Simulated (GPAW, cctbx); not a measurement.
# Structure factors of MnNi₃ by PBE, LDA and revPBE

MnNi₃ in the cubic space group Pm3̄m; a = 3.574 Å. The same cell was run with PBE, LDA and revPBE in GPAW, and the bars show how far three structure factors of the conventional cell lie from those by PBE. The cell and the atoms were relaxed with PBE first. The run is spin-polarised and started ferromagnetic. Core electrons are frozen as in free atoms.

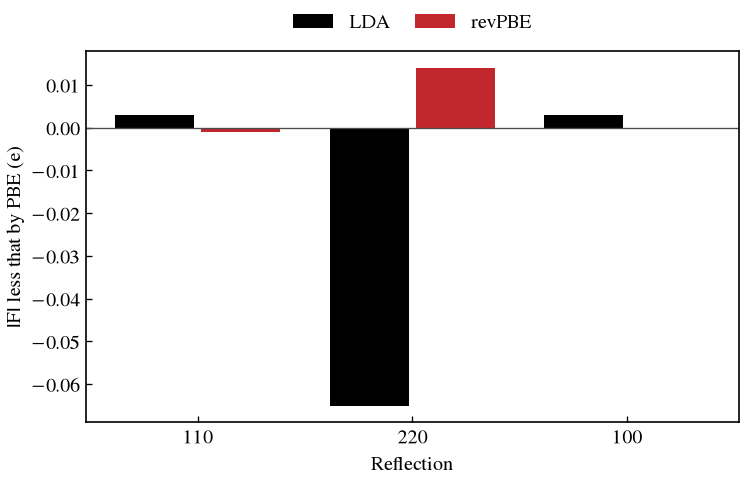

| functional | F(110) (e) | F(220) (e) | F(100) (e) |
| --- | --- | --- | --- |
| PBE | 3.225 | 60.122 | 3.269 |
| LDA | 3.228 | 60.057 | 3.272 |
| revPBE | 3.224 | 60.136 | 3.269 |

The largest difference is −0.065 e, by LDA on 220. For comparison, bonding itself changes |F| of 220 by 0.059 e with PBE, so the functional matters on that scale. The run says nothing on whether this crystal structure is the stable one.

Unless a measurement is named, the values are calculated.

What the underlying runs cost (MnNi3), on shared hosts:

| program | run | level | atoms | k-mesh | cutoff | hardware | runs | wall time |
| --- | --- | --- | --- | --- | --- | --- | --- | --- |
| GPAW | SCF and density | PBE, spin-polarised | 4 | 7×7×7 | 450 eV | 4 MPI ranks of Arm Neoverse N1 | 1 | 34 s |
| cctbx | structure factors | – | – | – | – | 1 thread of Arm Neoverse N1 | 2 | 0.49 to 0.55 s each |
| GPAW | SCF and density | LDA, spin-polarised | 4 | 7×7×7 | 450 eV | 4 MPI ranks of Arm Neoverse N1 | 1 | 33 s |
| GPAW | SCF and density | revPBE, spin-polarised | 4 | 7×7×7 | 450 eV | 4 MPI ranks of Arm Neoverse N1 | 1 | 35 s |

Each time is that of one step. Some steps read the files of earlier runs, which need not all be listed here.
